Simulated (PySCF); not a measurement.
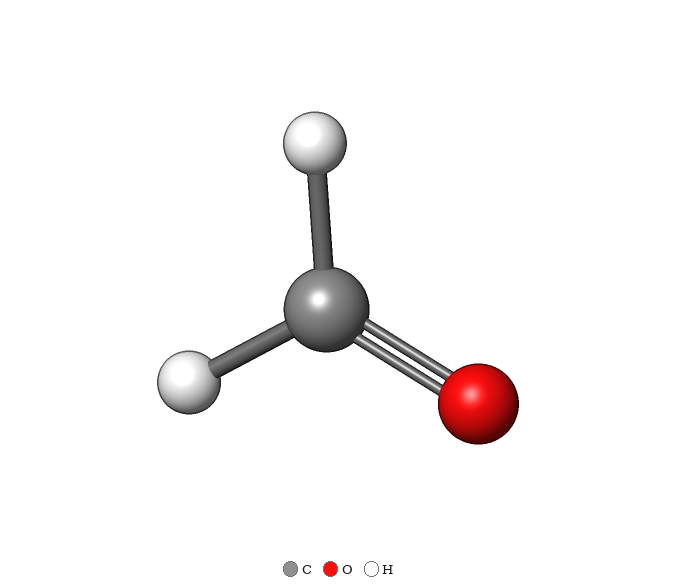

Sticks follow a distance rule. Harmonic vibrations computed with RKS-based PBE0, C def2-TZVP, O def2-TZVP, H def2-TZVP; non-relativistic; density fitting (PySCF 2.14.0) at a stationary point of the same level.

### Is this a minimum or a saddle point?

A minimum: no imaginary frequency, and the lowest mode lies at 1207 cm⁻¹.

### How many vibrational modes are there, and where do they lie?

6 modes: 1207, 1267, 1532, 1854, 2902, 2962 cm⁻¹.

The PySCF run behind this (4 atoms in its input) took 12 s of wall time on 2 threads of Arm Neoverse V2. The host was shared with other jobs, which can slow a run.
